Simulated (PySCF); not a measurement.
C$_{5}$H$_{10}$O$_{2}$Si

Input

```
{"job": {"kind": "uv", "xc": "PBE0", "basis": "def2-SVPD", "nstates": 8, "ntriplets": 3}, "charge": 0, "multiplicity": 1}
C      3.008080    -0.691990    -0.297704
C      2.571684     0.274938     0.486902
O      1.322622     0.779136     0.504528
Si     0.018341     0.476911    -0.425787
C     -0.975747    -1.106893    -0.044684
C     -2.213673    -0.540714     0.671418
O     -2.529711     0.742752     0.185843
C     -1.385725     1.582490     0.231459
H      4.024812    -1.031249    -0.243461
H      2.358116    -1.166447    -1.010913
H      3.208163     0.764058     1.214625
H      0.301346     0.636527    -1.852769
H     -0.473148    -1.835675     0.588189
H     -1.287338    -1.618993    -0.953189
H     -2.015070    -0.484204     1.752983
H     -3.103706    -1.151655     0.510577
H     -1.622282     2.447110    -0.383681
H     -1.215524     1.930217     1.259727
```

Run with:

```sh
OMP_NUM_THREADS=1 python probes_run.py task.json out
```

Geometry: GFN2-xTB.

Level of theory: PySCF, PBE0/def2-SVPD, SCF density, gas phase.

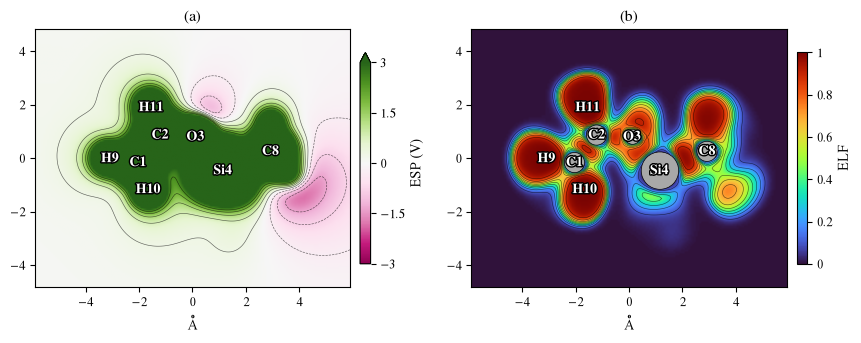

Figure 1. (a) molecular electrostatic potential; (b) electron localisation function on the plane of atoms O3, C2 and H11. Grey discs cover the atomic cores in the ELF map.

Interpret the plot.

Answer. Atoms in the plane: C, O, Si and H.
C–C (1.32 Å): the ELF peaks at about 0.90 between the atoms (a short, multiple covalent bond).
C–O (1.35 Å): the ELF peaks at about 0.90 between the atoms: a shared but strongly polarised pair.
Si–O (1.63 Å): the ELF peaks at about 0.90 between the atoms; a polar covalent bond.
C–Si (1.90 Å): the ELF peaks at about 1 between the atoms; a shared electron pair.
C–H (1.07 Å): the ELF climbs to about 1 towards the hydrogen, as it does in any bond to H (an ordinary covalent bond to hydrogen).
The ELF also peaks beside O3, away from the bonds: lone-pair regions.
In this plane, outside the dense part of the molecule, the potential is most negative (−1.8 V) near O7, which lies off the plane.

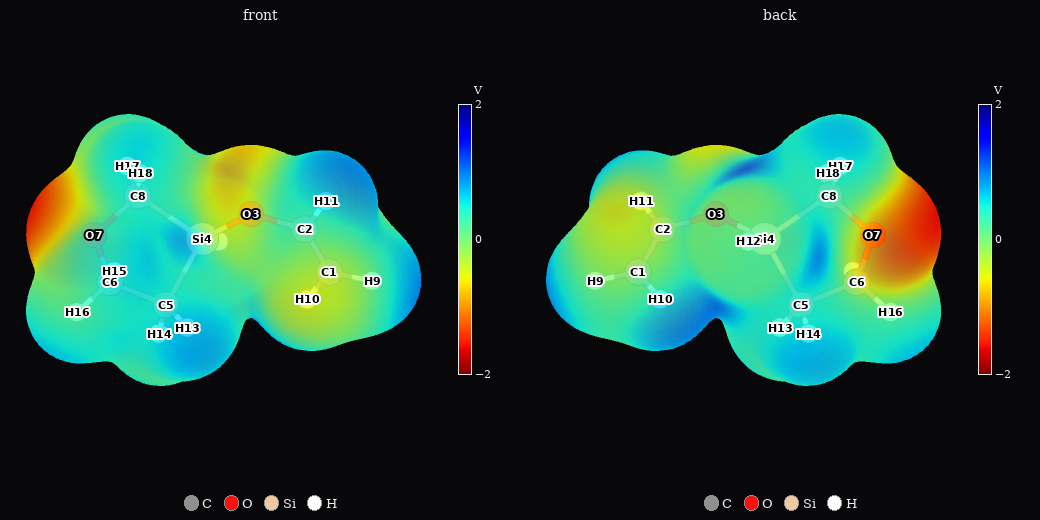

Figure 2. The molecular electrostatic potential painted on the density surface at 0.002 e/bohr³, seen from the front and from behind; red is negative and blue positive.

Which sites attract a positive test charge, and which a negative one?

Answer. A positive charge is drawn to the negative regions and a negative charge to the positive ones. The most negative region (about −1.5 V) lies over O7, the most positive (about +1.0 V) over Si4, H10 and H11. O7 is a likely acceptor of a hydrogen bond.

Time and hardware: the TDDFT PBE0/def2-SVPD run behind this (18 atoms in its input) took 2.1 min of wall time on one thread of Arm Neoverse N1, with a peak memory of 0.97 GiB. The host was shared, so the time is rough.
